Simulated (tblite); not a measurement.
# Al2NH4F (SMILES [F][AlH][NH][AlH2]) at GFN2-xTB

What is the vertical singlet–triplet gap of Al2NH4F at GFN2-xTB? 

The results are computed with tblite 0.8.0.

22 further runs of the same task are left out: 22 set aside as unsound or not needed.

## (1) Starting point

The species is Al2NH4F (8 atoms), meant as a singlet with charge 0. As SMILES, `[F][AlH][NH][AlH2]`. Geometry: a GFN2-xTB relaxation, a rough one for these elements and not checked as a minimum. This is one conformer, not always the lowest.

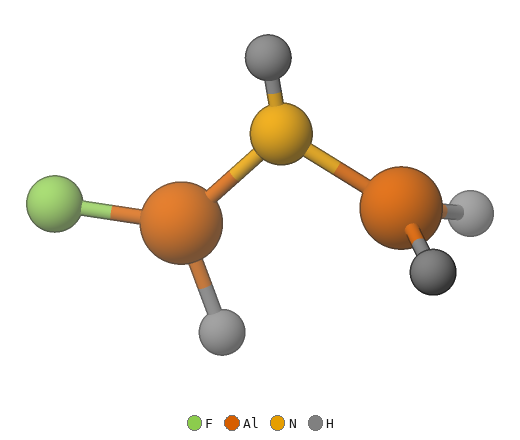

The structure, seen from a chosen angle (fluorine green, aluminium orange, nitrogen amber, hydrogen grey).

## (2) Energy and gradient at GFN2-xTB

input.xyz

```xyz
8

F     -2.814440    -0.202020     1.108700
Al    -1.221350    -0.231180     0.701470
N     -0.392950     0.472600    -0.727130
Al     1.357370     0.100580    -0.509750
H     -0.282400    -0.957740     1.662580
H     -0.867010     0.971210    -1.476480
H      2.259150     1.053440     0.304640
H      1.961650    -1.206890    -1.064030
```

run.py

```python
"""GFN2-xTB energy and gradient"""
import json
import numpy as np
from tblite.interface import Calculator
from tblite.interface import symbols_to_numbers

symbols = list(map(str, np.loadtxt("input.xyz", skiprows=2, usecols=0, dtype=str, ndmin=1)))
numbers = np.array(symbols_to_numbers(symbols))
positions = np.loadtxt("input.xyz", skiprows=2, usecols=(1, 2, 3), ndmin=2) / 0.52917721

tb = Calculator("GFN2-xTB", numbers, positions, charge=0, uhf=0)
tb.set("accuracy", 0.1)
tb.add("spin-polarization", 1.0)
wfn = tb.singlepoint()

print(f"Total energy: {wfn.get('energy') * 2625.4996:.8f} kJ/mol")
eps = np.atleast_2d(wfn.get("orbital-energies")) * 27.211386
occ = np.atleast_2d(wfn.get("orbital-occupations"))
filled = occ.sum(axis=0) if eps.shape[0] == 1 else occ[0]
homo = np.nonzero(filled > 0.5)[0].max()
print("  MO   occupation   energy/eV")
for i in range(max(0, homo - 4), min(eps.shape[1], homo + 5)):
    print(f"{i + 1:4d} {filled[i]:10.4f} {eps[0, i]:12.4f}")
mu = wfn.get("dipole") * 2.541746
print(f"dipole: {np.linalg.norm(mu):.4f} D, components " + " ".join(f"{c:.4f}" for c in mu))
q = wfn.get("charges")
g = wfn.get("gradient")
print("atom     charge      dE/dx        dE/dy        dE/dz   (Eh/bohr)")
for i, s in enumerate(symbols):
    print(f"{s:<2}{i + 1:<3} {q[i]:9.4f} {g[i, 0]:12.7f} {g[i, 1]:12.7f} {g[i, 2]:12.7f}")
print(f"gradient norm {np.linalg.norm(g):.6f} Eh/bohr")
out = {k: np.asarray(wfn.get(k)).tolist() for k in ("energy", "gradient", "charges", "dipole", "orbital-energies", "orbital-occupations")}
out.update(symbols=symbols, positions=(positions * 0.529177210903).tolist())
json.dump(out, open("results.json", "w"))
```

Run with:

```bash
python run.py
```

What it wrote:

```text
------------------------------------------------------------
  cycle        total energy    energy error   density error
------------------------------------------------------------
      1     -11.64607112141  -1.1726114E+01   5.2764693E-01
      2     -11.93719323556  -2.9112211E-01   4.2491064E-01
      3     -11.96075210459  -2.3558869E-02   2.2136216E-01
      4     -11.96163444902  -8.8234443E-04   6.7367441E-02
      5     -11.97401945376  -1.2385005E-02   4.0948837E-02
      6     -11.97683113185  -2.8116781E-03   1.3569884E-02
      7     -11.97688563678  -5.4504923E-05   6.6085204E-03
      8     -11.97690495899  -1.9322210E-05   2.2535712E-03
      9     -11.97691643632  -1.1477335E-05   9.7008177E-04
     10     -11.97691804138  -1.6050547E-06   3.4781287E-04
     11     -11.97691772373   3.1764904E-07   3.0760312E-04
     12     -11.97691810009  -3.7636441E-07   2.1142264E-05
     13     -11.97691809937   7.2065376E-10   2.0164795E-05
     14     -11.97691810041  -1.0391972E-09   8.0048350E-06
     15     -11.97691810065  -2.4042279E-10   2.8272824E-07
------------------------------------------------------------

 total:                                   0.009 sec
Total energy: -31445.39368249 kJ/mol
  MO   occupation   energy/eV
   7     1.0000     -13.1919
   8     1.0000     -12.3911
   9     1.0000     -11.3741
  10     1.0000     -11.3457
  11     1.0000     -11.0997
  12     0.0000      -6.8410
  13     0.0000      -6.0493
  14     0.0000      -5.4550
  15     0.0000      -5.4250
dipole: 1.3977 D, components 0.2311 0.6391 -1.2213
atom     charge      dE/dx        dE/dy        dE/dz   (Eh/bohr)
F 1     -0.2439   -0.0000441    0.0000144    0.0000644
Al2      0.4548    0.0000034    0.0000512   -0.0000765
N 3     -0.4035    0.0000427   -0.0000055    0.0000477
Al4      0.3843    0.0000352   -0.0000761   -0.0000399
H 5     -0.1103    0.0000066   -0.0000461   -0.0000042
H 6      0.2055   -0.0000173   -0.0000125   -0.0000240
H 7     -0.1437   -0.0000270    0.0000453    0.0000241
H 8     -0.1432    0.0000006    0.0000292    0.0000084
gradient norm 0.000187 Eh/bohr
```

Wall time 0.2 s (1 thread of Intel Xeon at 2.70GHz, shared host).

## (3) The triplet, same level

calc.py

```python
import json
import numpy as np
from ase import Atoms
from ase.units import Bohr
from tblite.ase import TBLite
from ase.units import kJ, mol as mol_
from ase.units import Debye

mol = Atoms(["F", "Al", "N", "Al", "H", "H", "H", "H"], positions=Bohr * np.array([
    [-5.318521, -0.381762, 2.095139],
    [-2.308017, -0.436867, 1.325586],
    [-0.742568, 0.893085, -1.374077],
    [2.565058, 0.190069, -0.963288],
    [-0.533659, -1.809866, 3.141821],
    [-1.638411, 1.835321, -2.790143],
    [4.269175, 1.990713, 0.575686],
    [3.706981, -2.280692, -2.010725],
]))
start = mol.get_positions()

mol.calc = TBLite(
    method="GFN2-xTB",
    charge=0,
    multiplicity=3,
    accuracy=0.1,
    spin_polarization=1.0,
)
print(f"Energy: {mol.get_potential_energy() / (kJ / mol_):.6f} kJ/mol")
print(f"Dipole: {np.linalg.norm(mol.get_dipole_moment()) / Debye:.4f} D")
for a, q in zip(mol, mol.get_charges()):
    print(f"{a.symbol}{a.index + 1} {q:+.4f}")
print("Forces (eV/angstrom):")
for a, F in zip(mol, mol.get_forces()):
    print(f"{a.symbol:<2} {F[0]:11.6f} {F[1]:11.6f} {F[2]:11.6f}")
json.dump(dict(energy=mol.get_potential_energy(), forces=mol.get_forces().tolist(), dipole=mol.get_dipole_moment().tolist(), charges=mol.get_charges().tolist(),
               symbols=mol.get_chemical_symbols(), start=start.tolist(), final=mol.positions.tolist()), open("results.json", "w"))
```

Run with:

```bash
python calc.py
```

What it wrote:

```text
------------------------------------------------------------
  cycle        total energy    energy error   density error
------------------------------------------------------------
      1     -11.49894825972  -1.1578991E+01   3.8515480E-01
      2     -11.43733066377   6.1617596E-02   4.8781518E-01
      3     -11.68979988007  -2.5246922E-01   5.4332454E-01
      4     -11.74872853472  -5.8928655E-02   2.4792521E-01
      5     -11.65707575506   9.1652780E-02   4.8920672E-01
      6     -11.79061943445  -1.3354368E-01   3.4899006E-01
      7     -11.71834994106   7.2269493E-02   4.0849382E-01
      8     -11.78255795878  -6.4208018E-02   3.5992225E-01
      9     -11.79515368771  -1.2595729E-02   3.0980415E-01
     10     -11.79698946632  -1.8357786E-03   2.2951145E-01
     11     -11.79634831760   6.4114872E-04   1.9620121E-01
     12     -11.79633723580   1.1081794E-05   1.9150130E-01
     13     -11.79628980336   4.7432444E-05   1.9129152E-01
     14     -11.80086868509  -4.5788817E-03   2.3027068E-01
     15     -11.80148322079  -6.1453570E-04   2.1511284E-01
     16     -11.79882884879   2.6543720E-03   2.2800838E-01
     17     -11.80453093648  -5.7020877E-03   1.3594172E-01
     18     -11.80543421834  -9.0328185E-04   6.5593832E-02
     19     -11.80389887552   1.5353428E-03   6.4091761E-02
     20     -11.80234405337   1.5548221E-03   6.9072190E-02
     21     -11.80748824700  -5.1441936E-03   3.7787454E-02
     22     -11.80729531631   1.9293069E-04   4.3728984E-02
     23     -11.80702200114   2.7331517E-04   3.9422353E-02
     24     -11.80673220086   2.8980028E-04   2.9785056E-02
     25     -11.80784143447  -1.1092336E-03   1.2098646E-02
     26     -11.80794334614  -1.0191168E-04   6.7259513E-03
     27     -11.80798587616  -4.2530019E-05   4.4119183E-03
     28     -11.80801222487  -2.6348705E-05   1.4253406E-03
     29     -11.80801441727  -2.1923958E-06   8.6167336E-04
     30     -11.80801409177   3.2549766E-07   5.0953052E-04
     31     -11.80801441482  -3.2305450E-07   4.3197712E-04
     32     -11.80801452153  -1.0670635E-07   3.1101472E-04
     33     -11.80801452967  -8.1414182E-09   2.6113383E-04
     34     -11.80801454662  -1.6952800E-08   1.5523149E-04
     35     -11.80801454998  -3.3557708E-09   7.7204394E-05
     36     -11.80801455018  -2.0248336E-10   3.4535193E-05
     37     -11.80801455049  -3.0488856E-10   1.1019909E-05
     38     -11.80801455054  -5.3306692E-11   2.5462919E-06
     39     -11.80801455054  -4.5492499E-12   5.4613688E-07
------------------------------------------------------------

 total:                                   0.021 sec
Energy: -31001.937937 kJ/mol
Dipole: 3.9505 D
F1 -0.3087
Al2 +0.2889
N3 -0.3400
Al4 +0.3767
H5 -0.0212
H6 +0.1928
H7 -0.0928
H8 -0.0958
Forces (eV/angstrom):
F    -0.753643   -0.058913    0.324631
Al   -1.311015    0.210501    0.084582
N     1.033692    0.801981   -1.721967
Al   -0.488976    0.092260    0.043343
H     1.138904   -0.884021    1.114973
H    -0.085169   -0.024669    0.045504
H     0.234441   -0.108846    0.028976
H     0.231765   -0.028294    0.079958
```

Run time: 0.24 s. Hardware: 1 thread of Intel Xeon at 2.70GHz, shared host.

## (4) Summary of results

Level: GFN2-xTB.

```
                                        quantity         value
                           singlet: total energy  -11.97692 Eh
                          singlet: dipole moment        1.40 D
                            singlet: HOMO energy     -11.10 eV
                            singlet: LUMO energy      -6.84 eV
                          singlet: HOMO–LUMO gap       4.26 eV
               singlet: largest force on an atom    0.005 eV/Å
                           triplet: total energy  -11.80801 Eh
                          triplet: dipole moment        3.95 D
               triplet: largest force on an atom    2.163 eV/Å
vertical energy of the triplet above the singlet      4.596 eV
```

**Reading.** At this shape the triplet lies 4.60 eV (443 kJ/mol) above the singlet. Mulliken charges (triplet) run from -0.34 on N3 to +0.38 on Al4.
